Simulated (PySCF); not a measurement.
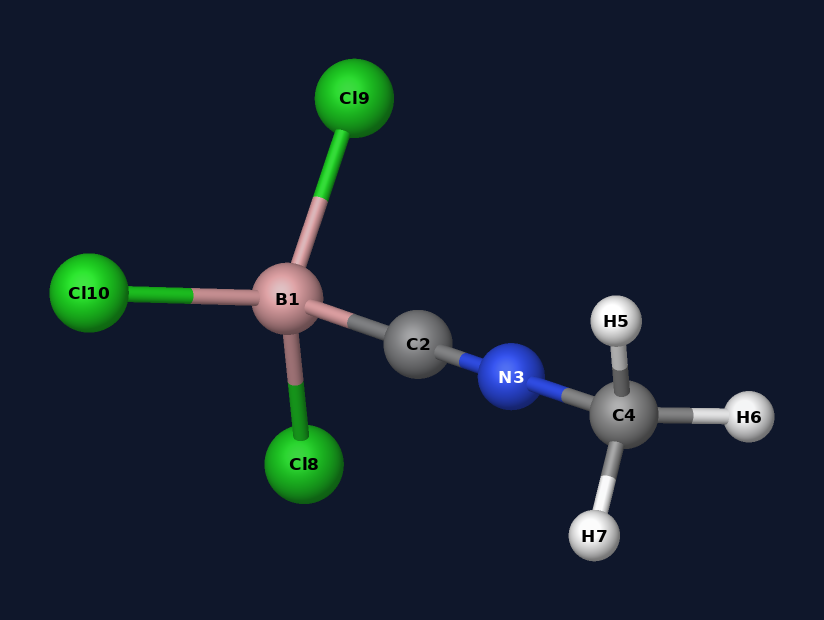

The computed structure is the end point of a PBE0-D3(BJ)/def2-SVP optimisation. No frequency run is at hand to confirm it as a minimum. Level of theory: delta-SCF UKS SCAN, pcX-2 on the ionised atom (unc-x2c-TZVPall on a metal), pcseg-1 elsewhere, spin-free X2C (PySCF 2.14.0).

Give the core-electron binding energies (to vacuum; p and d levels without spin–orbit splitting) of B1 1s, C2 1s, N3 1s, C4 1s, Cl8 1s, Cl8 2p.

```tsv
atom	level	binding energy (eV)
B1	1s	198.5
C2	1s	294.1
N3	1s	408.0
C4	1s	294.5
Cl8	1s	2827.9
Cl8	2p	205.8
```

Cost: the PySCF run behind this (10 atoms in its input) took 87 s of wall time on one thread of AMD EPYC, with a peak memory of 0.56 GiB. The host was shared with other jobs, which can slow a run.
